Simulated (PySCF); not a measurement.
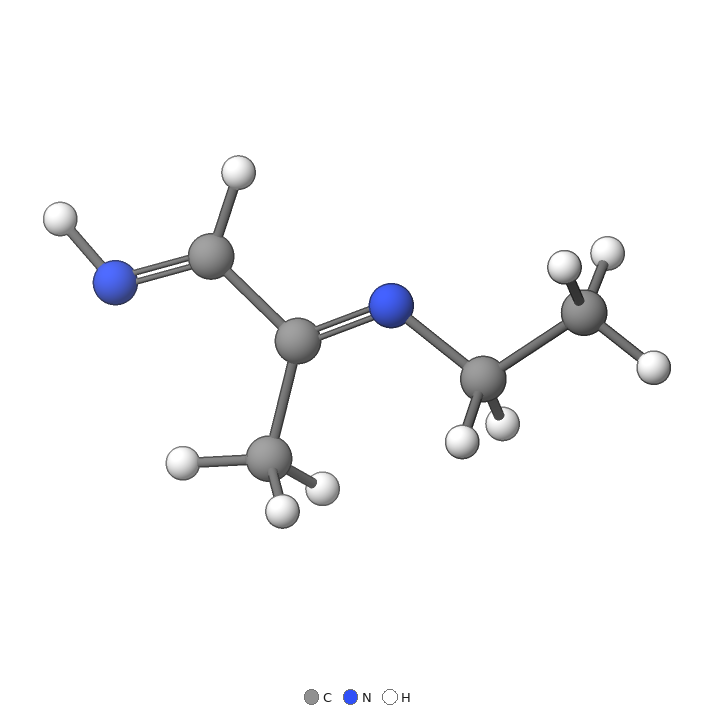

A ball-and-stick model of a molecule.

The computed structure is the end point of a GFN2-xTB optimisation. No frequency run is at hand to confirm it as a minimum.

**Count the atoms of each element.**

C₅H₁₀N₂, 17 atoms: 5 carbon, 10 hydrogen and 2 nitrogen.

**Write the SMILES.**

[H]/N=C/C(C)=N/CC

**Describe its rings.**

It has no ring.

**Name functional groups in it.**

Among them: imine.

**How many bonds of each kind are drawn?**

9 C–H, 3 C–N, 3 C–C, 1 N–H.

The parts below concern this one geometry. Atoms keep their numbers from picture to picture.

**Shape**

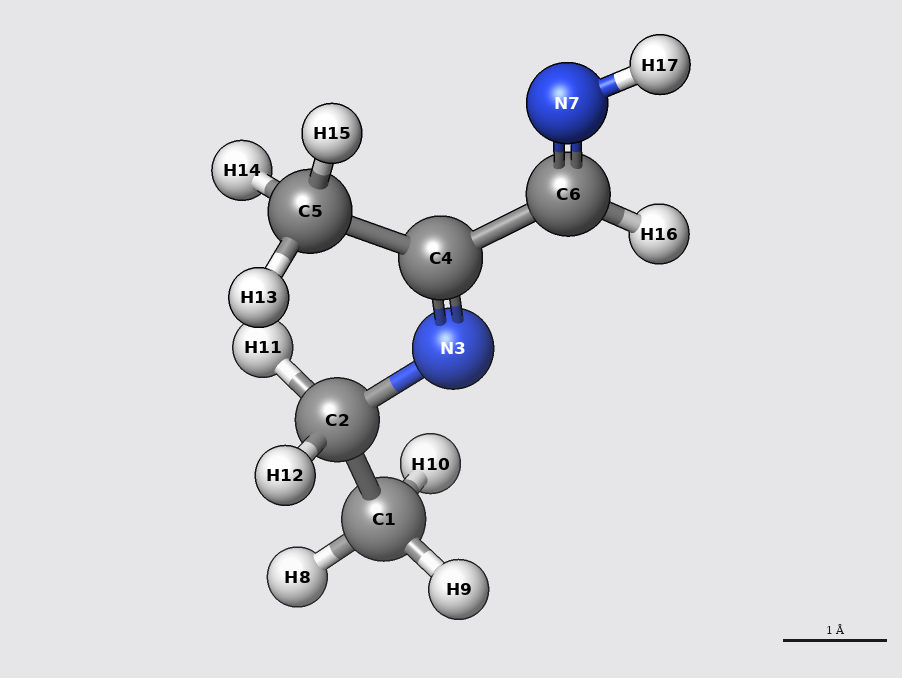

The atoms are numbered. No frequency run is at hand to confirm it as a minimum.

Give the bond lengths.

```tsv
bond	length (Å)	order
C1–C2	1.523	single
C1–H8	1.087	single
C1–H9	1.086	single
C1–H10	1.086	single
C2–N3	1.432	single
C2–H11	1.100	single
C2–H12	1.099	single
N3–C4	1.269	double
C4–C5	1.498	single
C4–C6	1.468	single
C5–H13	1.090	single
C5–H14	1.090	single
C5–H15	1.085	single
C6–N7	1.260	double
C6–H16	1.096	single
N7–H17	1.017	single
```

**Dipole moment**

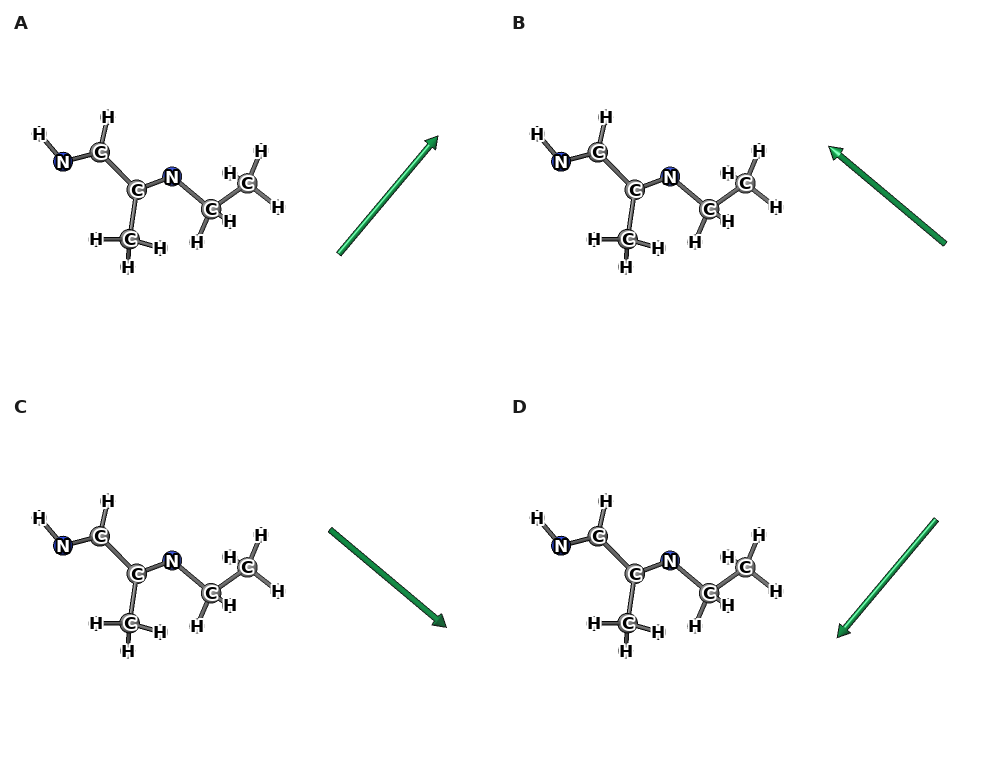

The same molecule four times, each with an arrow. No frequency run is at hand to confirm it as a minimum. Method: B3LYP/pcJ-1, gas phase (PySCF 2.14.0).

**Which arrow points along the dipole moment, from the negative to the positive end?**

C. The dipole moment is 0.40 D.

**Spin–spin coupling**

No frequency run is at hand to confirm it as a minimum. Properties computed with B3LYP/pcJ-1 indirect spin-spin coupling, non-relativistic, gas phase (PySCF 2.14.0). Isotopes: 13C, 1H, 15N.

Give the spin–spin coupling constants of these pairs, with the number of bonds between them: C2/N3, N3/C4, N3/H11, N3/C5, N3/H10, N3/H16, N3/H8.

```
   pair  bonds apart  J (Hz)
 C2, N3            1     1.5
 N3, C4            1    −8.6
N3, H11            2     2.3
 N3, C5            2     2.9
N3, H10            3    −1.3
N3, H16            3    −1.1
 N3, H8            3    −9.0
```

**Quadrupole coupling**

No frequency run is at hand to confirm it as a minimum. Electric field gradients from the ground-state density, B3LYP/pcJ-1 (PySCF 2.14.0), non-relativistic apart from any core potentials.

Give the largest field-gradient component, the quadrupole coupling constant and the asymmetry for 14N at N3 (Q = 20.44 mb), 14N at N7 (Q = 20.44 mb), 2H at H8 (Q = 2.86 mb), 2H at H9 (Q = 2.86 mb).

```
atom  V_zz (a.u.)  e²qQ/h (MHz)     η
  N3       −1.094         −5.25  0.38
  N7       −1.033         −4.96  0.43
  H8        0.306         0.206  0.03
  H9        0.305         0.205  0.03
```

Time and hardware: the B3LYP/pcJ-1 indirect spin-spin coupling run behind this (17 atoms in its input) took 2.3 min on one thread of AMD EPYC, with a peak memory of 1.1 GiB. The host was shared with other jobs.
